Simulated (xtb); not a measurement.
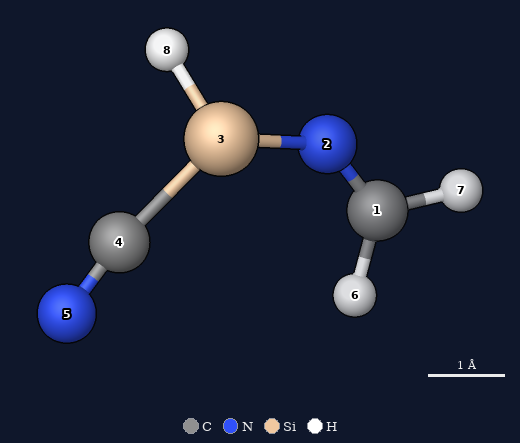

Figure 1. The input geometry (ball-and-stick view, seen at a tilt; atoms are numbered from 1 in the order of the input). Bond lengths as drawn: C–H 1.19 to 1.20 Å, C–N 1.18 to 1.19 Å, C–Si 1.95 Å, H–Si 1.43 Å and N–Si 1.68 Å.

## C2H3N2Si (charge −1): geometry relaxation (part 1 of 2)

System: C2H3N2Si, charge −1, SMILES C=N[SiH-]C#N.
Method: GFN-FF (xtb 6.7.1 later snapshot).

## What the program printed
```
* xtb version 6.7.1
   ID    Z sym.   atoms
    1    6 C      1, 4
    2    7 N      2, 5
    3   14 Si     3
    4    1 H      6-8

           -------------------------------------------------
          |                Calculation Setup                |
           -------------------------------------------------

          program call               : xtb struc.xyz --gfnff --chrg -1 --opt sloppy
          coordinate file            : struc.xyz
          omp threads                :                     1

          ==================== Thresholds ====================
          CN  :   150.00000
          rep :   500.00000
          disp:  2500.00000
          HB1 :   250.00000
          HB2 :   450.00000

          Pauling EN used:
          Z : 1  EN :  2.20
          Z : 6  EN :  2.55
          Z : 7  EN :  3.04
          Z :14  EN :  1.90
          electric field strengths (au): 0.000

           -------------------------------------------------
          |           Force Field Initialization            |
           -------------------------------------------------

          distances ...
          ----------------------------------------
          generating topology and atomic info file ...
          pair mat ...
          computing topology distances matrix with Floyd-Warshall algo ...
          making topology EEQ charges ...
          #fragments for EEQ constrain: 1
          ----------------------------------------
          generating topology and atomic info file ...
          pair mat ...
          computing topology distances matrix with Floyd-Warshall algo ...
          making topology EEQ charges ...
          #fragments for EEQ constrain: 1
          rings ...
          # BATM   22
          # H in HB   1

  atom   neighbors  erfCN metchar sp-hybrid imet pi  qest     coordinates
    1  C       3    2.83   0.00         2    0    1  -0.004   -1.511441    1.457773    2.271092
    2  N       2    1.92   0.00         2    0    1  -0.376   -1.221292   -0.643641    1.602167
    3  Si      3    2.87   0.10         3    0    0   0.076    0.925097   -2.075033   -0.263768
    4  C       2    1.90   0.00         1    0    1  -0.009    2.286247   -0.279490   -3.171924
    5  N       1    0.98   0.00         1    0    1  -0.498    3.611531    0.881104   -4.569641
    6  H       1    0.94   0.02         0    0    0  -0.055   -0.815530    3.354528    1.296806
    7  H       1    0.94   0.02         0    0    0  -0.055   -2.839427    1.800777    4.070338
    8  H       1    0.97   0.01         0    0    0  -0.081   -0.162214   -4.259367   -1.404426

          #atoms :   8
          #bonds :   7
          #angl  :   8
          #tors  :   5
          #nmol  :   1
          #optfrag :   1
           -------------------------------------------------
          |                   G F N - F F                   |
          |          A general generic force-field          |
          |                  Version 1.0.3                  |
           -------------------------------------------------
          Number of HB bonds (bound hydrogen)     8
          Number of HB bonds (unbound hydrogen)   2
          Number of XB bonds                      0

 E+G (total)                   0 d,  0 h,  0 min,  0.000 sec
 distance/D3 list               ...        0 min,  0.000 sec (  1.115%)
 non bonded repulsion           ...        0 min,  0.000 sec (  6.258%)
 dCN                            ...        0 min,  0.000 sec (  3.945%)
 EEQ energy and q               ...        0 min,  0.000 sec ( 17.223%)
 D3                             ...        0 min,  0.000 sec (  9.684%)
 EEQ gradient                   ...        0 min,  0.000 sec (  2.731%)
 bonds                          ...        0 min,  0.000 sec (  8.930%)
 bend and torsion               ...        0 min,  0.000 sec ( 12.244%)
 bonded ATM                     ...        0 min,  0.000 sec (  3.312%)
 HB/XB (incl list setup)        ...        0 min,  0.000 sec ( 23.703%)

         :::::::::::::::::::::::::::::::::::::::::::::::::::::
         ::                     SUMMARY                     ::
         :::::::::::::::::::::::::::::::::::::::::::::::::::::
         :: total energy              -2.566590539687 Eh    ::
         :: gradient norm              0.237904609670 Eh/a0 ::
         ::.................................................::
         :: bond energy               -1.470490084245 Eh    ::
         :: angle energy               0.028527150638 Eh    ::
         :: torsion energy             0.001053795899 Eh    ::
         :: repulsion energy           0.072418112678 Eh    ::
         :: electrostat energy        -1.194473137055 Eh    ::
         :: dispersion energy         -0.004092866456 Eh    ::
         :: HB energy                  0.000000000000 Eh    ::
         :: XB energy                  0.000000000000 Eh    ::
         :: bonded atm energy          0.000466488855 Eh    ::
         :: external energy            0.000000000000 Eh    ::
         :: add. restraining           0.000000000000 Eh    ::
         :: total charge              -1.000000000000 e     ::
         :::::::::::::::::::::::::::::::::::::::::::::::::::::

      -----------------------------------------------------------
     |                   =====================                   |
     |                        A N C O P T                        |
     |                   =====================                   |
     |               Approximate Normal Coordinate               |
     |                Rational Function Optimizer                |
      -----------------------------------------------------------

          ...................................................
          :                      SETUP                      :
          :.................................................:
          :   optimization level            sloppy          :
          :   max. optcycles                   200          :
          :   ANC micro-cycles                  20          :
          :   degrees of freedom                18          :
          :.................................................:
          :   RF solver                   davidson          :
          :   write xtbopt.log                true          :
          :   linear?                        false          :
          :   energy convergence         0.1000000E-03 Eh   :
          :   grad. convergence          0.6000000E-02 Eh/α :
          :   maximum RF displ.          1.0000000          :
          :   Hlow (freq-cutoff)         0.1000000E-01      :
          :   Hmax (freq-cutoff)         5.0000000          :
          :   S6 in model hess.         20.0000000          :
          ...................................................

generating ANC from exact Hessian ...
Using GFN-FF Lindh-Hessian
 Shifting diagonal of input Hessian by    1.0077488732700613E-002
 Lowest  eigenvalues of input Hessian
    0.010000    0.000000    0.000000    0.000000    0.000000    0.000000
    0.000000    0.010243    0.024892    0.036529    0.055934    0.093142
    0.106312    0.203471    0.216416    0.271814    0.367072    0.430722
 Highest eigenvalues
    0.546928    0.814626    1.192672    2.084401    2.356925    2.801279

........................................................................
.............................. CYCLE    1 ..............................
........................................................................
     iter. time                 ...        0 min,  0.000 sec
 * total energy  :    -2.5665905 Eh     change        0.0000000E+00 Eh
   gradient norm :     0.2379046 Eh/α   predicted     0.0000000E+00 (   0.00%)
   displ. norm   :     0.3110266 α      lambda       -0.4654093E-01
   maximum displ.:     0.1496545 α      in ANC's #10, #3, #15, ...

........................................................................
.............................. CYCLE    2 ..............................
........................................................................
     iter. time                 ...        0 min,  0.000 sec
 * total energy  :    -2.5988002 Eh     change       -0.3220963E-01 Eh
   gradient norm :     0.0873595 Eh/α   predicted    -0.2552159E-01 ( -20.76%)
   displ. norm   :     0.3693982 α      lambda       -0.1526525E-01
   maximum displ.:     0.2454660 α      in ANC's #3, #6, #1, ...

........................................................................
.............................. CYCLE    3 ..............................
........................................................................
     iter. time                 ...        0 min,  0.000 sec
 * total energy  :    -2.6084563 Eh     change       -0.9656138E-02 Eh
   gradient norm :     0.0247580 Eh/α   predicted    -0.8674125E-02 ( -10.17%)
   displ. norm   :     0.4223482 α      lambda       -0.5629333E-02
   maximum displ.:     0.3367228 α      in ANC's #3, #2, #6, ...

........................................................................
.............................. CYCLE    4 ..............................
........................................................................
     iter. time                 ...        0 min,  0.000 sec
 * total energy  :    -2.6122231 Eh     change       -0.3766765E-02 Eh
   gradient norm :     0.0336236 Eh/α   predicted    -0.3316733E-02 ( -11.95%)
   displ. norm   :     0.4652741 α      lambda       -0.3492740E-02
   maximum displ.:     0.3157626 α      in ANC's #1, #3, #2, ...

........................................................................
.............................. CYCLE    5 ..............................
........................................................................
     iter. time                 ...        0 min,  0.000 sec
 * total energy  :    -2.6139080 Eh     change       -0.1684943E-02 Eh
   gradient norm :     0.0435507 Eh/α   predicted    -0.2124435E-02 (  26.08%)
   displ. norm   :     0.2431126 α      lambda       -0.3158285E-02
   maximum displ.:     0.1803194 α      in ANC's #3, #4, #6, ...

........................................................................
.............................. CYCLE    6 ..............................
........................................................................
     iter. time                 ...        0 min,  0.000 sec
 * total energy  :    -2.6153205 Eh     change       -0.1412484E-02 Eh
   gradient norm :     0.0302350 Eh/α   predicted    -0.1672474E-02 (  18.41%)
   displ. norm   :     0.2064248 α      lambda       -0.1708088E-02
   maximum displ.:     0.1301327 α      in ANC's #1, #2, #3, ...

........................................................................
.............................. CYCLE    7 ..............................
........................................................................
     iter. time                 ...        0 min,  0.000 sec
 * total energy  :    -2.6162601 Eh     change       -0.9396276E-03 Eh
   gradient norm :     0.0147483 Eh/α   predicted    -0.8904400E-03 (  -5.23%)
   displ. norm   :     0.1963258 α      lambda       -0.8345504E-03
   maximum displ.:     0.1291629 α      in ANC's #3, #1, #2, ...

........................................................................
.............................. CYCLE    8 ..............................
........................................................................
     iter. time                 ...        0 min,  0.000 sec
 * total energy  :    -2.6166707 Eh     change       -0.4105539E-03 Eh
   gradient norm :     0.0276862 Eh/α   predicted    -0.4333590E-03 (   5.55%)
   displ. norm   :     0.0657121 α      lambda       -0.3409835E-03
   maximum displ.:     0.0583886 α      in ANC's #3, #11, #1, ...

........................................................................
.............................. CYCLE    9 ..............................
........................................................................
     iter. time                 ...        0 min,  0.000 sec
 * total energy  :    -2.6169583 Eh     change       -0.2876473E-03 Eh
   gradient norm :     0.0188494 Eh/α   predicted    -0.1712282E-03 ( -40.47%)
   displ. norm   :     0.2144144 α      lambda       -0.9473659E-03
   maximum displ.:     0.1532728 α      in ANC's #3, #2, #11, ...

........................................................................
.............................. CYCLE   10 ..............................
........................................................................
     iter. time                 ...        0 min,  0.000 sec
 * total energy  :    -2.6175828 Eh     change       -0.6245000E-03 Eh
   gradient norm :     0.0128754 Eh/α   predicted    -0.4954581E-03 ( -20.66%)
   displ. norm   :     0.1893026 α      lambda       -0.4595827E-03
   maximum displ.:     0.1249794 α      in ANC's #3, #2, #11, ...

........................................................................
.............................. CYCLE   11 ..............................
........................................................................
     iter. time                 ...        0 min,  0.000 sec
 * total energy  :    -2.6179018 Eh     change       -0.3189764E-03 Eh
   gradient norm :     0.0114394 Eh/α   predicted    -0.2380239E-03 ( -25.38%)
   displ. norm   :     0.1260924 α      lambda       -0.3336811E-03
   maximum displ.:     0.0738311 α      in ANC's #2, #11, #3, ...
```

The xtb run behind this (8 atoms in its input) took 0.02 s of wall time on one thread of Arm Neoverse V1. Command: `xtb struc.xyz --gfnff --chrg -1 --opt sloppy | tee struc.out`. The host was shared with other jobs.
